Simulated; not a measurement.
# 128-atom supercell of rocksalt MgS

What do PBEsol, HSE06 and r²SCAN give for the perfect crystal in this cell, and at what cost?

Program: an electronic-structure code, PAW, plane waves. These are calculated values, not measurements.

## 1. The system as built

128 atoms (64 S, 64 Mg); a = 14.657 Å, b = 14.657 Å, c = 14.657 Å, α = 60.00°, β = 60.00°, γ = 60.00°.

The runs, in order: (2) PBEsol single point at the Γ point alone, on 1 × data-centre GPU with 8 threads; (3) HSE06 single point at the Γ point alone, on 1 × data-centre GPU with 8 threads; (4) r²SCAN single point at the Γ point alone, on 1 × data-centre GPU with 8 threads.

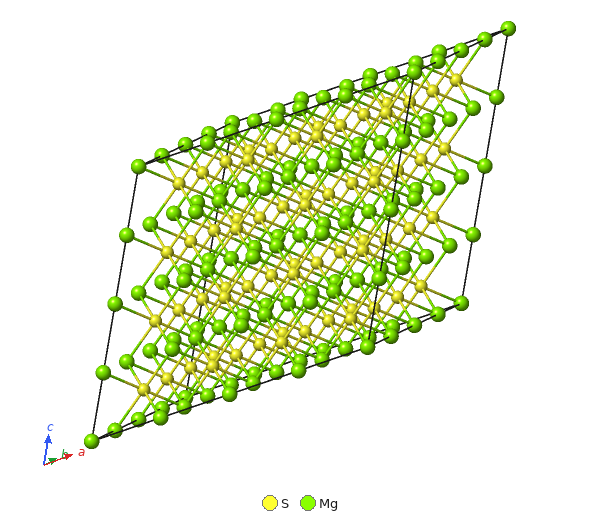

The starting cell, seen slightly off an axis (sulfur yellow, magnesium green). Atoms on faces are repeated.

## 2. PBEsol on the given atoms

File in.yaml:

```yaml
crystal:
  lattice:
    - [0.000000, 10.363961, 10.363961]
    - [10.363961, 0.000000, 10.363961]
    - [10.363961, 10.363961, 0.000000]
  atoms:
    - { symbol: S, position: [0.375000, 0.125000, 0.125000] }
    - { symbol: S, position: [0.875000, 0.125000, 0.125000] }
    - { symbol: S, position: [0.125000, 0.375000, 0.375000] }
    - { symbol: S, position: [0.375000, 0.625000, 0.125000] }
    - { symbol: S, position: [0.375000, 0.125000, 0.625000] }
    - { symbol: S, position: [0.625000, 0.375000, 0.375000] }
    - { symbol: S, position: [0.875000, 0.625000, 0.125000] }
    - { symbol: S, position: [0.875000, 0.125000, 0.625000] }
    - { symbol: S, position: [0.125000, 0.875000, 0.375000] }
    - { symbol: S, position: [0.125000, 0.375000, 0.875000] }
    - { symbol: S, position: [0.375000, 0.625000, 0.625000] }
    - { symbol: S, position: [0.625000, 0.875000, 0.375000] }
    - { symbol: S, position: [0.625000, 0.375000, 0.875000] }
    - { symbol: S, position: [0.875000, 0.625000, 0.625000] }
    - { symbol: S, position: [0.125000, 0.875000, 0.875000] }
    - { symbol: S, position: [0.625000, 0.875000, 0.875000] }
    - { symbol: S, position: [0.125000, 0.375000, 0.125000] }
    - { symbol: S, position: [0.375000, 0.125000, 0.375000] }
    - { symbol: S, position: [0.625000, 0.375000, 0.125000] }
    - { symbol: S, position: [0.875000, 0.125000, 0.375000] }
    - { symbol: S, position: [0.125000, 0.875000, 0.125000] }
    - { symbol: S, position: [0.125000, 0.375000, 0.625000] }
    - { symbol: S, position: [0.375000, 0.625000, 0.375000] }
    - { symbol: S, position: [0.625000, 0.875000, 0.125000] }
    - { symbol: S, position: [0.375000, 0.125000, 0.875000] }
    - { symbol: S, position: [0.625000, 0.375000, 0.625000] }
    - { symbol: S, position: [0.875000, 0.625000, 0.375000] }
    - { symbol: S, position: [0.875000, 0.125000, 0.875000] }
    - { symbol: S, position: [0.125000, 0.875000, 0.625000] }
    - { symbol: S, position: [0.375000, 0.625000, 0.875000] }
    - { symbol: S, position: [0.625000, 0.875000, 0.625000] }
    - { symbol: S, position: [0.875000, 0.625000, 0.875000] }
    - { symbol: S, position: [0.125000, 0.125000, 0.375000] }
    - { symbol: S, position: [0.375000, 0.375000, 0.125000] }
    - { symbol: S, position: [0.625000, 0.125000, 0.375000] }
    - { symbol: S, position: [0.875000, 0.375000, 0.125000] }
    - { symbol: S, position: [0.125000, 0.625000, 0.375000] }
    - { symbol: S, position: [0.375000, 0.875000, 0.125000] }
    - { symbol: S, position: [0.125000, 0.125000, 0.875000] }
    - { symbol: S, position: [0.375000, 0.375000, 0.625000] }
    - { symbol: S, position: [0.625000, 0.625000, 0.375000] }
    - { symbol: S, position: [0.875000, 0.875000, 0.125000] }
    - { symbol: S, position: [0.625000, 0.125000, 0.875000] }
    - { symbol: S, position: [0.875000, 0.375000, 0.625000] }
    - { symbol: S, position: [0.125000, 0.625000, 0.875000] }
    - { symbol: S, position: [0.375000, 0.875000, 0.625000] }
    - { symbol: S, position: [0.625000, 0.625000, 0.875000] }
    - { symbol: S, position: [0.875000, 0.875000, 0.625000] }
    - { symbol: S, position: [0.125000, 0.125000, 0.125000] }
    - { symbol: S, position: [0.625000, 0.125000, 0.125000] }
    - { symbol: S, position: [0.125000, 0.625000, 0.125000] }
    - { symbol: S, position: [0.125000, 0.125000, 0.625000] }
    - { symbol: S, position: [0.375000, 0.375000, 0.375000] }
    - { symbol: S, position: [0.625000, 0.625000, 0.125000] }
    - { symbol: S, position: [0.625000, 0.125000, 0.625000] }
    - { symbol: S, position: [0.875000, 0.375000, 0.375000] }
    - { symbol: S, position: [0.125000, 0.625000, 0.625000] }
    - { symbol: S, position: [0.375000, 0.875000, 0.375000] }
    - { symbol: S, position: [0.375000, 0.375000, 0.875000] }
    - { symbol: S, position: [0.625000, 0.625000, 0.625000] }
    - { symbol: S, position: [0.875000, 0.875000, 0.375000] }
    - { symbol: S, position: [0.875000, 0.375000, 0.875000] }
    - { symbol: S, position: [0.375000, 0.875000, 0.875000] }
    - { symbol: S, position: [0.875000, 0.875000, 0.875000] }
    - { symbol: Mg, position: [0.000000, 0.000000, 0.000000] }
    - { symbol: Mg, position: [0.500000, 0.000000, 0.000000] }
    - { symbol: Mg, position: [0.000000, 0.500000, 0.000000] }
    - { symbol: Mg, position: [0.000000, 0.000000, 0.500000] }
    - { symbol: Mg, position: [0.250000, 0.250000, 0.250000] }
    - { symbol: Mg, position: [0.500000, 0.500000, 0.000000] }
    - { symbol: Mg, position: [0.500000, 0.000000, 0.500000] }
    - { symbol: Mg, position: [0.750000, 0.250000, 0.250000] }
    - { symbol: Mg, position: [0.000000, 0.500000, 0.500000] }
    - { symbol: Mg, position: [0.250000, 0.750000, 0.250000] }
    - { symbol: Mg, position: [0.250000, 0.250000, 0.750000] }
    - { symbol: Mg, position: [0.500000, 0.500000, 0.500000] }
    - { symbol: Mg, position: [0.750000, 0.750000, 0.250000] }
    - { symbol: Mg, position: [0.750000, 0.250000, 0.750000] }
    - { symbol: Mg, position: [0.250000, 0.750000, 0.750000] }
    - { symbol: Mg, position: [0.750000, 0.750000, 0.750000] }
    - { symbol: Mg, position: [0.000000, 0.000000, 0.250000] }
    - { symbol: Mg, position: [0.250000, 0.250000, 0.000000] }
    - { symbol: Mg, position: [0.500000, 0.000000, 0.250000] }
    - { symbol: Mg, position: [0.750000, 0.250000, 0.000000] }
    - { symbol: Mg, position: [0.000000, 0.500000, 0.250000] }
    - { symbol: Mg, position: [0.250000, 0.750000, 0.000000] }
    - { symbol: Mg, position: [0.000000, 0.000000, 0.750000] }
    - { symbol: Mg, position: [0.250000, 0.250000, 0.500000] }
    - { symbol: Mg, position: [0.500000, 0.500000, 0.250000] }
    - { symbol: Mg, position: [0.750000, 0.750000, 0.000000] }
    - { symbol: Mg, position: [0.500000, 0.000000, 0.750000] }
    - { symbol: Mg, position: [0.750000, 0.250000, 0.500000] }
    - { symbol: Mg, position: [0.000000, 0.500000, 0.750000] }
    - { symbol: Mg, position: [0.250000, 0.750000, 0.500000] }
    - { symbol: Mg, position: [0.500000, 0.500000, 0.750000] }
    - { symbol: Mg, position: [0.750000, 0.750000, 0.500000] }
    - { symbol: Mg, position: [0.000000, 0.250000, 0.000000] }
    - { symbol: Mg, position: [0.250000, 0.000000, 0.250000] }
    - { symbol: Mg, position: [0.500000, 0.250000, 0.000000] }
    - { symbol: Mg, position: [0.750000, 0.000000, 0.250000] }
    - { symbol: Mg, position: [0.000000, 0.750000, 0.000000] }
    - { symbol: Mg, position: [0.000000, 0.250000, 0.500000] }
    - { symbol: Mg, position: [0.250000, 0.500000, 0.250000] }
    - { symbol: Mg, position: [0.500000, 0.750000, 0.000000] }
    - { symbol: Mg, position: [0.250000, 0.000000, 0.750000] }
    - { symbol: Mg, position: [0.500000, 0.250000, 0.500000] }
    - { symbol: Mg, position: [0.750000, 0.500000, 0.250000] }
    - { symbol: Mg, position: [0.750000, 0.000000, 0.750000] }
    - { symbol: Mg, position: [0.000000, 0.750000, 0.500000] }
    - { symbol: Mg, position: [0.250000, 0.500000, 0.750000] }
    - { symbol: Mg, position: [0.500000, 0.750000, 0.500000] }
    - { symbol: Mg, position: [0.750000, 0.500000, 0.750000] }
    - { symbol: Mg, position: [0.250000, 0.000000, 0.000000] }
    - { symbol: Mg, position: [0.750000, 0.000000, 0.000000] }
    - { symbol: Mg, position: [0.000000, 0.250000, 0.250000] }
    - { symbol: Mg, position: [0.250000, 0.500000, 0.000000] }
    - { symbol: Mg, position: [0.250000, 0.000000, 0.500000] }
    - { symbol: Mg, position: [0.500000, 0.250000, 0.250000] }
    - { symbol: Mg, position: [0.750000, 0.500000, 0.000000] }
    - { symbol: Mg, position: [0.750000, 0.000000, 0.500000] }
    - { symbol: Mg, position: [0.000000, 0.750000, 0.250000] }
    - { symbol: Mg, position: [0.000000, 0.250000, 0.750000] }
    - { symbol: Mg, position: [0.250000, 0.500000, 0.500000] }
    - { symbol: Mg, position: [0.500000, 0.750000, 0.250000] }
    - { symbol: Mg, position: [0.500000, 0.250000, 0.750000] }
    - { symbol: Mg, position: [0.750000, 0.500000, 0.500000] }
    - { symbol: Mg, position: [0.000000, 0.750000, 0.750000] }
    - { symbol: Mg, position: [0.500000, 0.750000, 0.750000] }
kpoints:
  mp_grid: { grid: [1, 1, 1] }
hamiltonian:
  xc: pbesol
scf:
  occupations: { method: fermi_dirac, width: 0.01 }
output:
  forces: true
  eigenvalues: true
  stress: true
  populations: true
  eigenstates: { kpoints: [[0, 0, 0]], e_range: [-6.0, 6.0], localisation: true }
```

The log of the run:

```text
Pseudopotentials: kind: paw
Functional definition: PBEsol
  exchange = pbesol_x
  correlation = pbesol_c
Crystal: 128 atoms, lattice volume = 2226.421 Å³
Basis set: ecut = 420 eV, 43599 PW (Γ), exchange–correlation on 200×200×200 points (8 copies of the dense FFT grid, shifted against one another)
Bands: 640, of which v1, the nominal top of the filled ones, is band 512 counted from 1 (511 counted from 0)
Symmetry: 3072 space group operations
Space group: Fm-3m (ITA 225), of the structure as read, at distance tolerance 1.3e-4 Å
k-points: 1
Non-local potential: S, projectors of the file, l = 0: 2, l = 1: 2, l = 2: 2
Non-local potential: Mg, projectors of the file, l = 0: 3, l = 1: 2, l = 2: 1
PAW form: soft (Blöchl's): semilocal exchange-correlation on the pseudo side does not see the compensation charge
PAW frozen core: S, regenerated for the run's functional, and the local potential with it (the file was generated under x = pbe(κ = 0.804, μ = 0.2195149727645171), c = pbe(β = 0.06672455060314922))
PAW frozen core: Mg, regenerated for the run's functional, and the local potential with it (the file was generated under x = pbe(κ = 0.804, μ = 0.2195149727645171), c = pbe(β = 0.06672455060314922))
PAW one-centre angular grid: S, 110 points (default); XC on 64 Gauss nodes
PAW one-centre angular grid: Mg, 110 points (default); XC on 64 Gauss nodes
Initial density: superposition of atomic densities (neutral atoms: chi_scale 0, normalization atom), corrected by the library's trained network
Initial wavefunctions: pseudopotential atomic-orbital guess
Functional: x = pbesol(κ = 0.804, μ = 0.12345679012345678), c = pbesol(β = 0.046)
SCF iter   1: F=—  HF=-179191.475754 eV  |F-HF|=—  |Δ(HF+E_count)|=         —  Δρ=3.01e-3  dr2=2.38e-1  ethr=1.77e-3  ⟨swp⟩=5.0  Hψ=2499  notcnv=0  defer=52
preconditioner: auto → Resta (q_TF=auto, 2.397 Å⁻¹)  ε∞=4.0  [insulator: Δε(μ)=2.662 eV  Ē_g=10.363 eV  σ=0.010 eV  W_gap=1.00  n_scr=530 (ndim 8)  ℏωp=17.8 eV  f_vac=0.000  D(μ)=0.00/eV (n_scr^D=0)  ε∞_Penn≈4.0]
SCF iter   2: F=—  HF=-179191.392977 eV  |F-HF|=—  |Δ(HF+E_count)|=   8.28e-2  Δρ=1.33e-3  dr2=4.72e-2  ethr=2.32e-5  ⟨swp⟩=3.0  Hψ=1197  notcnv=0  defer=124
SCF iter   3: F=—  HF=-179191.385733 eV  |F-HF|=—  |Δ(HF+E_count)|=   7.24e-3  Δρ=2.84e-4  dr2=1.30e-3  ethr=4.61e-6  ⟨swp⟩=2.0  Hψ=775  notcnv=0  defer=124
SCF iter   4: F=—  HF=-179191.383828 eV  |F-HF|=—  |Δ(HF+E_count)|=   1.90e-3  Δρ=3.35e-5  dr2=1.86e-5  ethr=1.27e-7  ⟨swp⟩=2.0  Hψ=526  notcnv=0  defer=124
SCF iter   5: F=—  HF=-179191.384427 eV  |F-HF|=—  |Δ(HF+E_count)|=   5.99e-4  Δρ=7.87e-6  dr2=1.05e-6  ethr=1.82e-9  ⟨swp⟩=4.0  Hψ=1320  notcnv=0  defer=124
SCF iter   6: F=-179191.384428 eV  HF=-179191.384428 eV  |F-HF|=1.39e-8  |Δ(HF+E_count)|=   1.15e-6  Δρ=1.08e-6  dr2=2.65e-8  ethr=9.77e-12  ⟨swp⟩=26.0  Hψ=4851  notcnv=0
SCF 1 converged in 6 iterations: F = -179191.384428 eV  dr2 = 2.65e-8
NSCF: frozen V_eff on 1 k-points
SCF converged after 6 iterations
Free energy (F): -179191.384428 eV
Harris-Foulkes:  -179191.384428 eV  (|F-HF|=1.39e-8)
Internal energy: -179191.384428 eV  (E = F + TS)
E sigma→0 (E₀):  -179191.384428 eV
Fermi energy:    7.858160 eV
--- Per-component energies (eV) ---
  E_band       = -21028.701532
  E_kinetic    = 11869.312318
  E_local      = -106219.250470  (includes V_loc(G=0)·N_el)
  E_nonlocal   = 7949.311477
  E_hartree    = 37776.567619
  E_xc         = -8096.571102
  E_vxc        = -8117.355675  (∫ρ·V_xc dr)
  E_paw        = -55404.301448  (= ΣΔE_a)
  E_vpaw       = -2063.878958  (= ΣTr[D̂ρ^β])
  E_aug_tail   = -0.000184  (compensation charges beyond the density's cutoff)
  E_ewald      = -67074.184580
  E_core_change = 7.731941  (= ΣΔE_core)
  E_smearing   = -0.000000  (= −TS)
  E_closure    = 0.000000  (closes the sum)
  Σ components = -179191.384428   (vs F -179191.384428, Δ=0.00e0)
--- Forces (eV/Å), atoms counted from 1 ---
  atom   1  S      0.00000000    -0.00000000    -0.00000000
  atom   2  S      0.00000000     0.00000000     0.00000000
[... 53 lines left out ...]
  atom  56  S      0.00000000     0.00000000     0.00000000
  atom  57  S      0.00000000     0.00000000    -0.00000000
  atom  58  S      0.00000000    -0.00000000    -0.00000000
  atom  59  S      0.00000000     0.00000000     0.00000000
  atom  60  S      0.00000000    -0.00000000     0.00000000
  atom  61  S      0.00000000    -0.00000000    -0.00000000
  atom  62  S      0.00000000    -0.00000000    -0.00000000
  atom  63  S      0.00000000     0.00000000     0.00000000
  atom  64  S      0.00000000     0.00000000     0.00000000
  atom  65  Mg    -0.00000000     0.00000000     0.00000000
  atom  66  Mg    -0.00000000    -0.00000000     0.00000000
  atom  67  Mg    -0.00000000    -0.00000000    -0.00000000
  atom  68  Mg    -0.00000000     0.00000000    -0.00000000
  atom  69  Mg    -0.00000000    -0.00000000     0.00000000
  atom  70  Mg    -0.00000000     0.00000000    -0.00000000
  atom  71  Mg    -0.00000000     0.00000000    -0.00000000
  atom  72  Mg    -0.00000000     0.00000000     0.00000000
  atom  73  Mg    -0.00000000     0.00000000     0.00000000
  atom  74  Mg    -0.00000000     0.00000000     0.00000000
  atom  75  Mg    -0.00000000     0.00000000     0.00000000
  atom  76  Mg    -0.00000000     0.00000000     0.00000000
  atom  77  Mg    -0.00000000    -0.00000000     0.00000000
  atom  78  Mg    -0.00000000     0.00000000    -0.00000000
  atom  79  Mg    -0.00000000     0.00000000     0.00000000
  atom  80  Mg    -0.00000000    -0.00000000     0.00000000
  atom  81  Mg    -0.00000000    -0.00000000     0.00000000
  atom  82  Mg    -0.00000000     0.00000000    -0.00000000
  atom  83  Mg    -0.00000000     0.00000000    -0.00000000
  atom  84  Mg    -0.00000000     0.00000000    -0.00000000
  atom  85  Mg    -0.00000000    -0.00000000    -0.00000000
  atom  86  Mg    -0.00000000     0.00000000     0.00000000
  atom  87  Mg    -0.00000000     0.00000000     0.00000000
  atom  88  Mg    -0.00000000    -0.00000000    -0.00000000
  atom  89  Mg    -0.00000000    -0.00000000     0.00000000
  atom  90  Mg    -0.00000000     0.00000000     0.00000000
  atom  91  Mg    -0.00000000     0.00000000    -0.00000000
  atom  92  Mg    -0.00000000     0.00000000     0.00000000
  atom  93  Mg    -0.00000000    -0.00000000     0.00000000
  atom  94  Mg    -0.00000000     0.00000000     0.00000000
  atom  95  Mg    -0.00000000     0.00000000     0.00000000
  atom  96  Mg    -0.00000000     0.00000000     0.00000000
  atom  97  Mg    -0.00000000    -0.00000000    -0.00000000
  atom  98  Mg    -0.00000000     0.00000000    -0.00000000
  atom  99  Mg    -0.00000000     0.00000000    -0.00000000
  atom 100  Mg    -0.00000000     0.00000000    -0.00000000
  atom 101  Mg    -0.00000000     0.00000000     0.00000000
  atom 102  Mg    -0.00000000     0.00000000    -0.00000000
  atom 103  Mg    -0.00000000    -0.00000000    -0.00000000
  atom 104  Mg    -0.00000000     0.00000000    -0.00000000
  atom 105  Mg    -0.00000000     0.00000000    -0.00000000
  atom 106  Mg    -0.00000000     0.00000000     0.00000000
  atom 107  Mg    -0.00000000    -0.00000000    -0.00000000
  atom 108  Mg    -0.00000000     0.00000000     0.00000000
  atom 109  Mg    -0.00000000    -0.00000000     0.00000000
  atom 110  Mg    -0.00000000    -0.00000000     0.00000000
  atom 111  Mg    -0.00000000     0.00000000     0.00000000
  atom 112  Mg    -0.00000000     0.00000000     0.00000000
  atom 113  Mg    -0.00000000     0.00000000     0.00000000
  atom 114  Mg    -0.00000000    -0.00000000    -0.00000000
  atom 115  Mg    -0.00000000     0.00000000    -0.00000000
  atom 116  Mg    -0.00000000     0.00000000     0.00000000
  atom 117  Mg    -0.00000000     0.00000000     0.00000000
  atom 118  Mg    -0.00000000    -0.00000000     0.00000000
  atom 119  Mg    -0.00000000     0.00000000    -0.00000000
  atom 120  Mg    -0.00000000    -0.00000000    -0.00000000
  atom 121  Mg    -0.00000000    -0.00000000     0.00000000
  atom 122  Mg    -0.00000000     0.00000000    -0.00000000
  atom 123  Mg    -0.00000000     0.00000000    -0.00000000
  atom 124  Mg    -0.00000000    -0.00000000     0.00000000
  atom 125  Mg    -0.00000000    -0.00000000     0.00000000
  atom 126  Mg    -0.00000000     0.00000000     0.00000000
  atom 127  Mg    -0.00000000    -0.00000000     0.00000000
  atom 128  Mg    -0.00000000    -0.00000000     0.00000000
  max |Σ_I F_I| component: 4.32e-24 eV/Å
--- Stress (GPa, compression-positive) ---
        0.414561       0.000000      -0.000000
       -0.000000       0.414561      -0.000000
        0.000000      -0.000000       0.414561
  P = ⅓ Tr σ = 0.4146 GPa (4.146 kbar)
--- Band table (eV) ---
[... 1 line left out ...]
--- Löwdin populations: 128 sites ---
  site symbol       q [e]
     0      S      7.2960
     1      S      7.2960
[... 126 atoms left out ...]
  spilling = 0.009286 (of n_electrons = 1024.000000)
```

Run time: 5.5 s. Hardware: 1 × data-centre GPU with 8 threads, shared host; peak host memory 2.7 GiB.

At the Γ point alone the filled levels end at 6.508 eV and the empty ones begin at 9.208 eV, a spacing of 2.70 eV.

The states next to the gap (eigenstates.tsv), from the top filled level:

```csv
level (eV),spin,filling,atoms sharing it,main element,its share,largest atom
-0.34,both,2.00,44.3,S,0.88,–
-0.34,both,2.00,54.6,S,0.88,–
0.00,both,2.00,79.9,S,0.89,–
0.00,both,2.00,79.9,S,0.89,–
0.00,both,2.00,79.9,S,0.89,–
2.70,both,0.00,71.5,Mg,0.68,–
2.70,both,0.00,71.6,Mg,0.68,–
2.70,both,0.00,93.8,Mg,0.68,–
```

## 3. HSE06 single point

in.yaml: that of step 2 with these lines changed.

```diff
@@ -137,3 +137,3 @@
 hamiltonian:
-  xc: pbesol
+  xc: hse06
 scf:
@@ -143,3 +143,2 @@
   eigenvalues: true
-  stress: true
   populations: true
```

The log of this run was not kept. Its report gave:

```csv
item,value
plane waves,43599
k points,1
bands,640
electrons,1024
SCF iterations,13
outer exchange loops,2
free energy (eV),-181102.5511
E at zero smearing (eV),-181102.5511
Fermi energy (eV),7.800
largest force (eV/Å),0.000 on atom 1
```

It took 87 s on 1 × data-centre GPU with 8 threads, shared host; peak host memory 7.7 GiB.

Spacing of the frontier levels at the Γ point alone: 3.83 eV (5.885 to 9.715 eV).

The states next to the gap (eigenstates.tsv), from the top filled level:

```csv
level (eV),spin,filling,atoms sharing it,main element,its share,largest atom
-0.36,both,2.00,71.8,S,0.88,–
-0.36,both,2.00,76.3,S,0.88,–
0.00,both,2.00,80.0,S,0.89,–
0.00,both,2.00,80.0,S,0.89,–
0.00,both,2.00,80.0,S,0.89,–
3.83,both,0.00,67.0,Mg,0.68,–
3.83,both,0.00,76.6,Mg,0.68,–
3.83,both,0.00,106.8,Mg,0.68,–
```

## 4. r²SCAN on the same atoms

in.yaml: that of step 3 with these lines changed.

```diff
@@ -137,3 +137,3 @@
 hamiltonian:
-  xc: hse06
+  xc: r2scan
 scf:
```

From the report of the run (the log itself wasn't saved):

```csv
item,value
plane waves,56833
k points,1
bands,640
electrons,1024
SCF iterations,7
free energy (eV),-181474.1898
E at zero smearing (eV),-181474.1898
Fermi energy (eV),8.059
largest force (eV/Å),0.000 on atom 1
```

Run time: 8.8 s. Hardware: 1 × data-centre GPU with 8 threads, shared host; peak host memory 5.9 GiB.

At the Γ point alone the filled levels end at 6.325 eV and the empty ones begin at 9.794 eV, a spacing of 3.47 eV.

The states next to the gap (eigenstates.tsv), from the top filled level:

```csv
level (eV),spin,filling,atoms sharing it,main element,its share,largest atom
-0.35,both,2.00,44.1,S,0.88,–
-0.35,both,2.00,64.0,S,0.88,–
0.00,both,2.00,79.9,S,0.89,–
0.00,both,2.00,79.9,S,0.89,–
0.00,both,2.00,79.9,S,0.89,–
3.47,both,0.00,65.8,Mg,0.67,–
3.47,both,0.00,75.2,Mg,0.67,–
3.47,both,0.00,85.5,Mg,0.67,–
```

## 5. Outcome

```
 level         time  top filled to lowest empty (eV)  energy (eV/atom)  pressure (GPa)
PBEsol  5.5 s (GPU)                             2.70        -1399.9327            0.41
 HSE06   87 s (GPU)                             3.83        -1414.8637               -
r²SCAN  8.8 s (GPU)                             3.47        -1417.7671               -
```

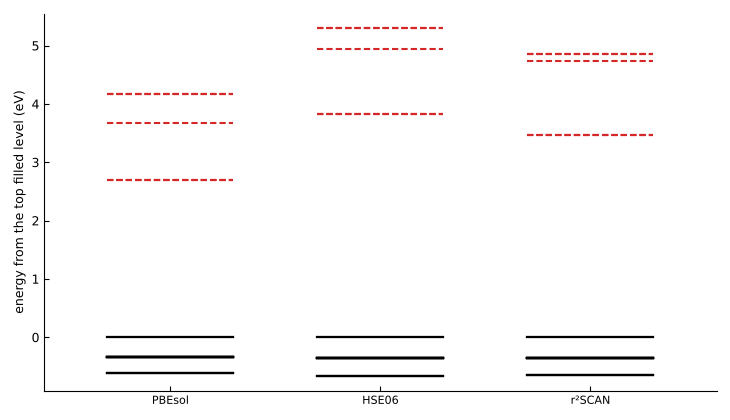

Levels near the gap by PBEsol, HSE06, r²SCAN: filled black, empty red and dashed.

**In words.** At the same k points, PBEsol gives a spacing 1.13 eV smaller and r²SCAN gives a spacing 0.36 eV smaller than the 3.83 eV of HSE06. The HSE06 single point took about 16 times as long as the PBEsol one on the same kind of device. With one k point the spacing samples only the states that fold onto it, so it can exceed the gap over the zone.
